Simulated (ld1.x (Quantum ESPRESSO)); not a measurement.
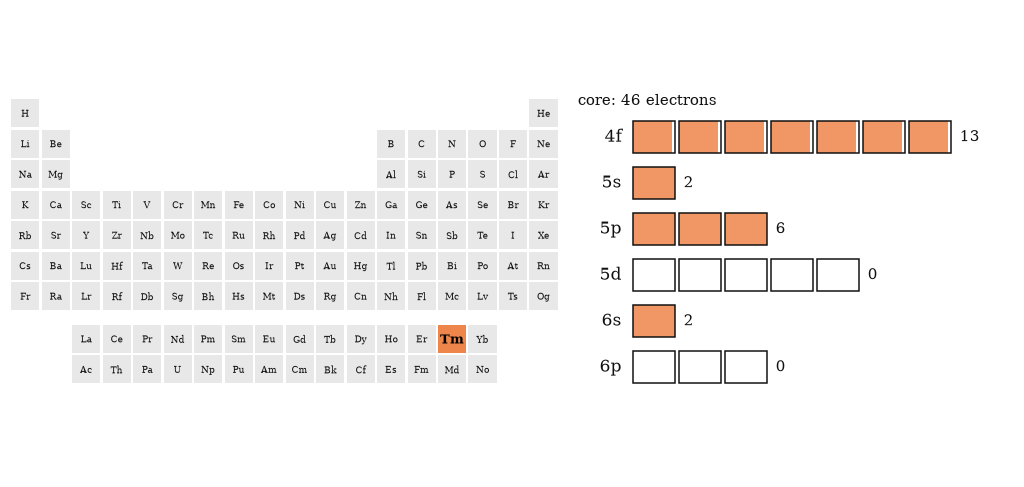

Figure 1. Left, the place of thulium in the periodic table; right, the valence shells of the reference configuration: a box for each of the 2l + 1 orbitals, shaded by the share of the shell that is filled, with the electron count at the right.

Pseudopotential generation, with input and output: Tm

- system: thulium (Tm, Z = 69), core [Kr] 4d10, reference valence 4f13 5s2 5p6 5d0 6s2 6p0, valence charge 23.
- method: TM potential, LDA (PZ), scalar-relativistic, made with ld1.x (Quantum ESPRESSO) 7.5

**Input file**
```
 &input
   title='Tm', zed=69., rel=1, dft='PZ', iswitch=3,
   config='[Xe] 4f13 5d0 6s2 6p0',
   nld=4, rlderiv=2.65, eminld=-6.0, emaxld=5.0, deld=0.02
 /
 &inputp
   pseudotype=2, tm=.true., lloc=2,
   nlcc=.true., new_core_ps=.true., rcore=1.25,
   file_pseudopw='Tm.UPF', file_wfcaegen='ae.wfc', file_wfcncgen='nc.wfc', file_beta='beta', file_chi='chi'
 /
4
5S  1  0   2.00   0.00  1.30  1.30  0.0
5P  2  1   6.00   0.00  2.45  2.45  0.0
4F  4  3  13.00   0.00  1.20  1.20  0.0
5D  3  2   0.00   0.00  2.20  2.20  0.0
 &test
   configts(1)='4f13 5s2 5p6 5d0 6s2 6p0'
 /
```

Launched with:
```bash
ld1.x < Tm.in > Tm.out
```

**The program's output**
```
     Program LD1 v.7.5
     --------------------------- All-electron run ----------------------------

     Tm
     scalar relativistic calculation

     atomic number is 69.00
     dft =PZ   lsd =0 sic =0 latt =0  beta=0.20 tr2=1.0E-14
     Exchange-correlation= PZ
                           (   1   1   0   0   0   0   0)
     mesh =1269 r(mesh) = 101.07810 a.u. xmin = -7.00 dx = 0.01250
     1 Ry =  13.60569312 eV, c = 137.03599908

     n l     nl                  e(Ry)          e(Ha)          e(eV)
     1 0     1S 1( 2.00)     -4353.9946     -2176.9973    -59239.1150
     2 0     2S 1( 2.00)      -734.6682      -367.3341     -9995.6707
     2 1     2P 1( 6.00)      -648.9077      -324.4538     -8828.8385
     3 0     3S 1( 2.00)      -165.0723       -82.5361     -2245.9226
     3 1     3P 1( 6.00)      -139.1069       -69.5535     -1892.6464
     4 0     4S 1( 2.00)       -32.4727       -16.2363      -441.8129
     4 1     4P 1( 6.00)       -23.9363       -11.9682      -325.6704
     3 2     3D 1(10.00)      -106.9955       -53.4977     -1455.7475
     5 0     5S 1( 2.00)        -3.9349        -1.9674       -53.5368
     5 1     5P 1( 6.00)        -1.9880        -0.9940       -27.0485
     4 2     4D 1(10.00)       -12.6017        -6.3009      -171.4551
     4 3     4F 1(13.00)        -0.2435        -0.1218        -3.3135
     5 2     5D 1( 0.00)        -0.0701        -0.0351        -0.9539
     6 0     6S 1( 2.00)        -0.2967        -0.1483        -4.0367
     6 1     6P 1( 0.00)        -0.0860        -0.0430        -1.1706

     final scf error:  6.2E-15 reached in  37 iterations

     Etot =  -27118.058820 Ry,  -13559.029410 Ha, -368959.986401 eV

     Ekin =   29472.304008 Ry,   14736.152004 Ha,  400991.123957 eV
     Encl =  -66672.431754 Ry,  -33336.215877 Ha, -907124.646215 eV
     Eh   =   10635.457583 Ry,    5317.728792 Ha,  144702.772098 eV
     Exc  =    -553.388657 Ry,    -276.694328 Ha,   -7529.236241 eV

     normalization and overlap integrals

     s(1S/1S) =  1.000000  <r> =   0.0200  <r2> =    0.0005  r(max) =   0.0126
     s(2S/2S) =  1.000000  <r> =   0.0849  <r2> =    0.0085  r(max) =   0.0718
     s(2P/2P) =  1.000000  <r> =   0.0754  <r2> =    0.0069  r(max) =   0.0588
     s(3S/3S) =  1.000000  <r> =   0.2212  <r2> =    0.0559  r(max) =   0.2026
     s(3P/3P) =  1.000000  <r> =   0.2205  <r2> =    0.0563  r(max) =   0.2001
     s(4S/4S) =  1.000000  <r> =   0.4981  <r2> =    0.2802  r(max) =   0.4623
     s(4P/4P) =  1.000000  <r> =   0.5287  <r2> =    0.3183  r(max) =   0.4860
     s(3D/3D) =  1.000000  <r> =   0.1999  <r2> =    0.0469  r(max) =   0.1638
     s(5S/5S) =  1.000000  <r> =   1.2297  <r2> =    1.7064  r(max) =   1.0952
     s(5P/5P) =  1.000000  <r> =   1.4752  <r2> =    2.4892  r(max) =   1.2566
     s(4D/4D) =  1.000000  <r> =   0.5719  <r2> =    0.3800  r(max) =   0.4983
     s(4F/4F) =  1.000000  <r> =   0.8109  <r2> =    0.9283  r(max) =   0.4921
     s(5D/5D) =  1.000000  <r> =   3.6100  <r2> =   17.1167  r(max) =   2.1242
     s(6S/6S) =  1.000000  <r> =   3.9151  <r2> =   17.5196  r(max) =   3.2492
     s(6P/6P) =  1.000000  <r> =   5.7423  <r2> =   38.1991  r(max) =   4.6688

     ------------------------ End of All-electron run ------------------------

     --------------------- Generating NC pseudopotential ---------------------

      Generating local pot.: lloc=2, matching radius rcloc =   2.2000

      Computing core charge for nlcc:

       r > 1.26 : true rho core
      Core charge pseudized with two Bessel functions
      Integrated core pseudo-charge :   7.03

      Wfc   5S  rcut= 1.305  Using Troullier-Martins method

      Wfc   5P  rcut= 2.437  Using Troullier-Martins method

      Wfc   4F  rcut= 1.210  Using Troullier-Martins method

       Warning: n=2, l=0 expected 1 nodes, found 2
       Setting wfc to zero for this iteration
       (This warning will only be printed once per wavefunction)

     ------------------- End of pseudopotential generation -------------------

     --------------------------- All-electron run ----------------------------

     Tm
     scalar relativistic calculation

     atomic number is 69.00
     dft =PZ   lsd =0 sic =0 latt =0  beta=0.20 tr2=1.0E-14
     Exchange-correlation= PZ
                           (   1   1   0   0   0   0   0)
     mesh =1269 r(mesh) = 101.07810 a.u. xmin = -7.00 dx = 0.01250
     1 Ry =  13.60569312 eV, c = 137.03599908

     n l     nl                  e(Ry)          e(Ha)          e(eV)
     1 0     1S 1( 2.00)     -4353.9946     -2176.9973    -59239.1150
     2 0     2S 1( 2.00)      -734.6682      -367.3341     -9995.6707
     2 1     2P 1( 6.00)      -648.9077      -324.4538     -8828.8385
     3 0     3S 1( 2.00)      -165.0723       -82.5361     -2245.9226
     3 1     3P 1( 6.00)      -139.1069       -69.5535     -1892.6464
     4 0     4S 1( 2.00)       -32.4727       -16.2363      -441.8129
     4 1     4P 1( 6.00)       -23.9363       -11.9682      -325.6704
     3 2     3D 1(10.00)      -106.9955       -53.4977     -1455.7475
     5 0     5S 1( 2.00)        -3.9349        -1.9674       -53.5368
     5 1     5P 1( 6.00)        -1.9880        -0.9940       -27.0485
     4 2     4D 1(10.00)       -12.6017        -6.3009      -171.4551
     4 3     4F 1(13.00)        -0.2435        -0.1218        -3.3135
     5 2     5D 1( 0.00)        -0.0701        -0.0351        -0.9539
     6 0     6S 1( 2.00)        -0.2967        -0.1483        -4.0367
     6 1     6P 1( 0.00)        -0.0860        -0.0430        -1.1706

     final scf error:  6.2E-15 reached in  37 iterations

     Etot =  -27118.058820 Ry,  -13559.029410 Ha, -368959.986401 eV

     Ekin =   29472.304008 Ry,   14736.152004 Ha,  400991.123957 eV
     Encl =  -66672.431754 Ry,  -33336.215877 Ha, -907124.646215 eV
     Eh   =   10635.457583 Ry,    5317.728792 Ha,  144702.772098 eV
     Exc  =    -553.388657 Ry,    -276.694328 Ha,   -7529.236241 eV

     normalization and overlap integrals

     s(1S/1S) =  1.000000  <r> =   0.0200  <r2> =    0.0005  r(max) =   0.0126
     s(2S/2S) =  1.000000  <r> =   0.0849  <r2> =    0.0085  r(max) =   0.0718
     s(2P/2P) =  1.000000  <r> =   0.0754  <r2> =    0.0069  r(max) =   0.0588
     s(3S/3S) =  1.000000  <r> =   0.2212  <r2> =    0.0559  r(max) =   0.2026
     s(3P/3P) =  1.000000  <r> =   0.2205  <r2> =    0.0563  r(max) =   0.2001
     s(4S/4S) =  1.000000  <r> =   0.4981  <r2> =    0.2802  r(max) =   0.4623
     s(4P/4P) =  1.000000  <r> =   0.5287  <r2> =    0.3183  r(max) =   0.4860
     s(3D/3D) =  1.000000  <r> =   0.1999  <r2> =    0.0469  r(max) =   0.1638
     s(5S/5S) =  1.000000  <r> =   1.2297  <r2> =    1.7064  r(max) =   1.0952
     s(5P/5P) =  1.000000  <r> =   1.4752  <r2> =    2.4892  r(max) =   1.2566
     s(4D/4D) =  1.000000  <r> =   0.5719  <r2> =    0.3800  r(max) =   0.4983
     s(4F/4F) =  1.000000  <r> =   0.8109  <r2> =    0.9283  r(max) =   0.4921
     s(5D/5D) =  1.000000  <r> =   3.6100  <r2> =   17.1167  r(max) =   2.1242
     s(6S/6S) =  1.000000  <r> =   3.9151  <r2> =   17.5196  r(max) =   3.2492
     s(6P/6P) =  1.000000  <r> =   5.7423  <r2> =   38.1991  r(max) =   4.6688

     ------------------------ End of All-electron run ------------------------

     Computing logarithmic derivative in   2.64366

       Warning: n=1, l=0 expected 0 nodes, found 1
       Setting wfc to zero for this iteration
       (This warning will only be printed once per wavefunction)

       Warning: n=4, l=3 expected 0 nodes, found 1
       Setting wfc to zero for this iteration
       (This warning will only be printed once per wavefunction)

       Warning: n=2, l=1 expected 0 nodes, found 1
       Setting wfc to zero for this iteration
       (This warning will only be printed once per wavefunction)

 %%%%%%%%%%%%%%%%%%%%%%%%%%%%%%%%%%%%%%%%%%%%%%%%%%%%%%%%%%%%%%%%%%%%%%%%%%%%%%
     Error in routine run_pseudo (1):
     Errors in PS-KS equation
 %%%%%%%%%%%%%%%%%%%%%%%%%%%%%%%%%%%%%%%%%%%%%%%%%%%%%%%%%%%%%%%%%%%%%%%%%%%%%%

     stopping ...
```

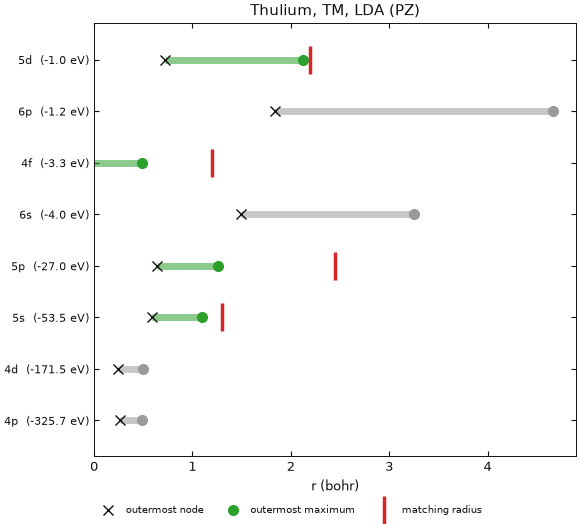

Figure 2. Outer shells of the all-electron reference atom: each bar runs from the outermost node (or the nucleus) to the outermost maximum of u(r); the tick is the radius chosen for the pseudo-wave. Shells without a tick have no pseudo-wave of their own. Levels, nodes and maxima are from ld1.x, scalar-relativistic.

- Radii against the shells: 5s: 1.30 bohr, outside the maximum; 5p: 2.45 bohr, outside the maximum; 4f: 1.20 bohr, outside the maximum; 5d: 2.20 bohr, outside the maximum.

**What the run reported**

- outcome: ended with an error
- hardware: 1 CPU thread, shared host
- wall time: 0.98 s

**Diagnosis**

The generator stopped with the message “run_pseudo: Errors in PS-KS equation”. In words: the pseudo-atom solver did not find the valence states with the expected number of nodes, which is the usual sign of a ghost state.
